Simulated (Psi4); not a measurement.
Single-point calculation of CO (charge +1)

- system: CO, charge +1, multiplicity 2
- method: SCAN/def2-SVP, UKS (Psi4 1.11)

The geometry is that of the parent species in another charge or spin state. The geometry comes from this level: PBE0-D4/def2-TZVP.

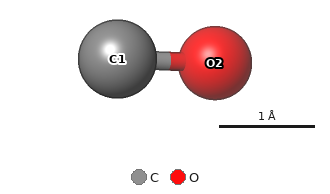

Fig. 1: The structure (ball-and-stick view, seen at an oblique angle; atoms are numbered from 1 in the order of the input). Bond lengths as drawn: C–O 1.12 Å.

**Input (input.in)**
```
memory 1600 mb

molecule {
  1 2
  C      0.479900    -0.155100     0.247200
  O     -0.479900     0.155100    -0.247200
  units angstrom
  symmetry c1
}

set basis def2-SVP
set reference uks
set puream true
set scf_type pk
set dft_radial_points 250
set dft_spherical_points 1202
set maxiter 150

E, wfn = energy('scan', return_wfn=True)
print_variables()
```

Command:
```bash
psi4 input.in input.out -n 1
```

**The program's output**
```
Psi4 1.11 release

   => Loading Basis Set <=

    Name: DEF2-SVP
    Role: ORBITAL
    Keyword: BASIS

         ---------------------------------------------------------
                                   SCF
                              UKS Reference
                        1 Threads,   1525 MiB Core
         ---------------------------------------------------------

  ==> Geometry <==

    Molecular point group: c1
    Full point group: C_inf_v

    Geometry (in Angstrom), charge = 1, multiplicity = 2:

       Center              X                  Y                   Z               Mass
    ------------   -----------------  -----------------  -----------------  -----------------
         C           -0.000000000000    -0.000000000000     0.641815696848    12.000000000000
         O            0.000000000000     0.000000000000    -0.481514815512    15.994914619570

  Running in c1 symmetry.

  Rotational constants: A = ************  B =      1.94849  C =      1.94849 [cm^-1]
  Rotational constants: A = ************  B =  58414.15024  C =  58414.15024 [MHz]
  Nuclear repulsion =   22.611783293223233

  Charge       = 1
  Multiplicity = 2
  Electrons    = 13
  Nalpha       = 7
  Nbeta        = 6

  ==> Algorithm <==

  SCF Algorithm Type is PK.
  DIIS enabled.
  MOM disabled.
  Fractional occupation disabled.
  Guess Type is SAD.
  Energy threshold   = 1.00e-06
  Density threshold  = 1.00e-06
  Integral threshold = 1.00e-12

  ==> Primary Basis <==

  Basis Set: DEF2-SVP
    Blend: DEF2-SVP
    Number of shells: 12
    Number of basis functions: 28
    Number of Cartesian functions: 30
    Spherical Harmonics?: true
    Max angular momentum: 2

  ==> DFT Potential <==

   => LibXC <=

    Version 7.1.2

   => Composite Functional: SCAN <=

    Deriv               =              1
    GGA                 =           TRUE
    Meta                =           TRUE

    Exchange Hybrid     =          FALSE
    MP2 Hybrid          =          FALSE

   => Exchange Functionals <=

    1.0000   XC_MGGA_X_SCAN

   => Correlation Functionals <=

    1.0000   XC_MGGA_C_SCAN

   => LibXC Density Thresholds  <==

    XC_MGGA_C_SCAN:  1.00E-15
    XC_MGGA_X_SCAN:  1.00E-15

   => Molecular Quadrature <=

    Radial Scheme          =       TREUTLER
    Pruning Scheme         =           NONE
    Nuclear Scheme         =       TREUTLER

    Blocking Scheme        =         OCTREE
    BS radius alpha        =              1
    Pruning alpha          =              1
    Radial Points          =            250
    Spherical Points       =           1202
    Total Points           =         561690
    Total Blocks           =           3983
    Max Points             =            256
    Max Functions          =             28
    Weights Tolerance      =       1.00E-15

  ==> Integral Setup <==

  Using in-core PK algorithm.
   Calculation information:
      Number of atoms:                   2
      Number of AO shells:              12
      Number of primitives:             24
      Number of atomic orbitals:        30
      Number of basis functions:        28

      Integral cutoff                 1.00e-12
      Number of threads:                 1

  Performing in-core PK
  Using 165242 doubles for integral storage.
  We computed 3081 shell quartets total.
  Whereas there are 3081 unique shell quartets.

  ==> DiskJK: Disk-Based J/K Matrices <==

    J tasked:                  Yes
    K tasked:                   No
    wK tasked:                  No
    Memory [MiB]:               75
    Schwarz Cutoff:          1E-12

  Cached 100.0% of DFT collocation blocks in 1.044 [GiB].

  Minimum eigenvalue in the overlap matrix is 1.8850570249E-02.
  Reciprocal condition number of the overlap matrix is 5.7376535416E-03.
    Using symmetric orthogonalization.

  ==> Pre-Iterations <==

  SCF Guess: Superposition of Atomic Densities via on-the-fly atomic UHF (no occupation information).

   -------------------------
    Irrep   Nso     Nmo
   -------------------------
     A         28      28
   -------------------------
    Total      28      28
   -------------------------

  ==> Iterations <==

                        Total Energy        Delta E     RMS |[F,P]|

   @UKS iter SAD:  -112.75858529076250   -1.12759e+02   0.00000e+00
   @UKS iter   1:  -112.58600916205617    1.72576e-01   1.54822e-02 DIIS/ADIIS
   @UKS iter   2:  -111.27430845458136    1.31170e+00   6.42600e-02 DIIS/ADIIS
   @UKS iter   3:  -112.61072865208854   -1.33642e+00   1.36418e-02 DIIS/ADIIS
   @UKS iter   4:  -112.66756192272517   -5.68333e-02   5.04973e-04 DIIS/ADIIS
   @UKS iter   5:  -112.66785391618085   -2.91993e-04   2.19816e-04 DIIS/ADIIS
   @UKS iter   6:  -112.66796581460324   -1.11898e-04   1.26094e-04 DIIS/ADIIS
   @UKS iter   7:  -112.66802031096115   -5.44964e-05   4.25055e-05 DIIS
   @UKS iter   8:  -112.66802154549769   -1.23454e-06   4.88355e-06 DIIS
   @UKS iter   9:  -112.66802155445339   -8.95569e-09   7.40222e-07 DIIS
  Energy and wave function converged.

  ==> Post-Iterations <==

   Electrons on quadrature grid:
      Nalpha   =    6.9999999998 ; deviation = -2.151e-10
      Nbeta    =    5.9999999998 ; deviation = -2.254e-10
      Ntotal   =   12.9999999996 ; deviation = -4.405e-10

   @Spin Contamination Metric:   3.100403573E-02
   @S^2 Expected:                7.500000000E-01
   @S^2 Observed:                7.810040357E-01
   @S   Expected:                5.000000000E-01
   @S   Observed:                5.000000000E-01

    Orbital Energies [Eh]
    ---------------------

    Alpha Occupied:

       1A    -19.479573     2A    -10.669841     3A     -1.518092
       4A     -0.925535     5A     -0.830996     6A     -0.830996
       7A     -0.828064

    Alpha Virtual:

       8A     -0.472766     9A     -0.472766    10A     -0.078901
      11A      0.068287    12A      0.145096    13A      0.145096
      14A      0.319759    15A      0.529275    16A      0.655438
      17A      0.655438    18A      0.954818    19A      1.158397
      20A      1.158398    21A      1.209622    22A      1.209622
      23A      1.957826    24A      2.242486    25A      2.242490
      26A      2.817041    27A      2.817041    28A      3.246822

    Beta Occupied:

       1A    -19.483102     2A    -10.641626     3A     -1.515188
       4A     -0.888232     5A     -0.825176     6A     -0.825176

    Beta Virtual:

       7A     -0.640798     8A     -0.406149     9A     -0.406149
      10A     -0.045330    11A      0.119593    12A      0.175653
      13A      0.175653    14A      0.369644    15A      0.545739
      16A      0.644806    17A      0.644806    18A      0.948376
      19A      1.233587    20A      1.233692    21A      1.306061
      22A      1.306061    23A      2.047766    24A      2.225904
      25A      2.225911    26A      2.836719    27A      2.836719
      28A      3.267637

    Final Occupation by Irrep:
              A
    DOCC [     6 ]
    SOCC [     1 ]
    NA   [     7 ]
    NB   [     6 ]

  @UKS Final Energy:  -112.66802155445339

   => Energetics <=

    Nuclear Repulsion Energy =             22.6117832932232332
    One-Electron Energy =                -192.5400584206138035
    Two-Electron Energy =                  70.7396341853808650
    DFT Exchange-Correlation Energy =     -13.4793806124436717
    Empirical Dispersion Energy =           0.0000000000000000
    VV10 Nonlocal Energy =                  0.0000000000000000
    Total Energy =                       -112.6680215544533894

  UHF NO Occupations:
  HONO-2 :    5  A 1.9923469
  HONO-1 :    6  A 1.9923469
  HONO-0 :    7  A 1.0000000
  LUNO+0 :    8  A 0.0076531
  LUNO+1 :    9  A 0.0076531
  LUNO+2 :   10  A 0.0002259
  LUNO+3 :   11  A 0.0000282

Computation Completed

Properties will be evaluated at   0.000000,   0.000000,   0.000000 [a0]

Properties computed using the SCF density matrix

 Multipole Moments:

 ------------------------------------------------------------------------------------
     Multipole            Electronic (a.u.)      Nuclear  (a.u.)        Total (a.u.)
 ------------------------------------------------------------------------------------

 L = 1.  Multiply by 2.5417464519 to convert [e a0] to [Debye]
 Dipole X            :          0.0000000            0.0000000            0.0000000
 Dipole Y            :         -0.0000000            0.0000000           -0.0000000
 Dipole Z            :          1.1165038           -0.0023137            1.1141901
 Magnitude           :                                                    1.1141901

 ------------------------------------------------------------------------------------

	total time  =         13 seconds =       0.22 minutes

  Variable Map:
  ----------------------------------------------------------------------------
  "CURRENT ENERGY"              =>    -112.668021554453
  "CURRENT REFERENCE ENERGY"    =>    -112.668021554453
  "DD SOLVATION ENERGY"         =>       0.000000000000
  "DFT FUNCTIONAL TOTAL ENERGY" =>    -112.668021554453
  "DFT TOTAL ENERGY"            =>    -112.668021554453
  "DFT VV10 ENERGY"             =>       0.000000000000
  "DFT XC ENERGY"               =>     -13.479380612444
  "GRID ELECTRONS ALPHA"        =>       6.999999999785
  "GRID ELECTRONS BETA"         =>       5.999999999775
  "GRID ELECTRONS TOTAL"        =>      12.999999999560
  "NUCLEAR REPULSION ENERGY"    =>      22.611783293223
  "ONE-ELECTRON ENERGY"         =>    -192.540058420614
  "PCM POLARIZATION ENERGY"     =>       0.000000000000
  "PE ENERGY"                   =>       0.000000000000
  "SCF ITERATION ENERGY"        =>    -112.668021554453
  "SCF ITERATIONS"              =>       9.000000000000
  "SCF TOTAL ENERGY"            =>    -112.668021554453
  "TWO-ELECTRON ENERGY"         =>      70.739634185381
  "XC GRID RADIAL POINTS"       =>     250.000000000000
  "XC GRID SPHERICAL POINTS"    =>    1202.000000000000
  "XC GRID TOTAL POINTS"        =>  561690.000000000000

  Array Variable Map:
  ----------------------------------------------------------------------------
  "CURRENT DIPOLE"              =>       0.000000000000 ... 1.114190113797 1 by 3
  "SCF DIPOLE"                  =>       0.000000000000 ... 1.114190113797 1 by 3
  "SCF TOTAL ENERGIES"          =>    -112.758585290762 ... -112.668021554453 1 by 10

    Psi4 run time: 0:00:13.07
```

**Key numbers**

| quantity | value |
| --- | --- |
| outcome | converged |
| total energy | −112.668022 hartree |
| basis functions | 28 |
| ⟨S²⟩ | 0.781 |
| hardware | 1 thread of Intel Xeon (Granite Rapids), 64 GiB of memory available, shared host |
| wall time | 14 s |
| peak memory | 1.4 GiB |
